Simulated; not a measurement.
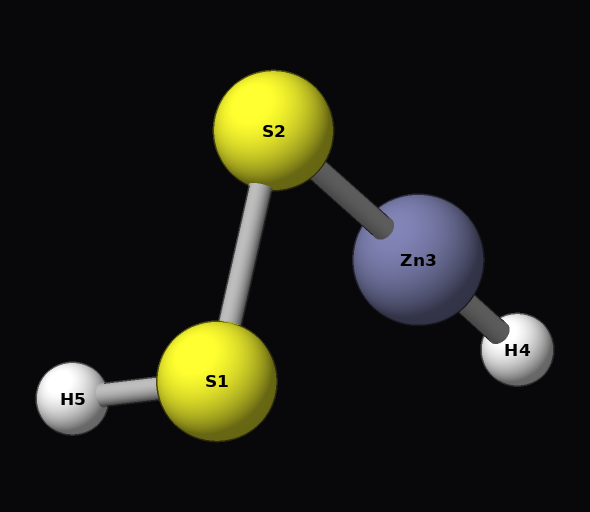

The questions are on Mulliken charges. Computed geometry: PBE-D4/def2-SVP optimisation. No frequency run is at hand to confirm it as a minimum. Level of theory: RKS PBE-D4/def2-SVP.

> Which atom carries the highest charge (most positive or least negative)?

Zn3 (0.39 e).

> And the lowest?

S2 (−0.26 e).

Give the Mulliken charges atom by atom.

```csv
atom,value (e)
S1,−0.10
S2,−0.26
Zn3,0.39
H4,−0.13
H5,0.10
```

Mulliken values depend strongly on the basis set and can even reverse the polarity of a bond.

The run behind this (5 atoms in its input) took 19 s of wall time on 2 threads of Arm Neoverse V2. The host was shared, so the time is rough. The program was a development build.
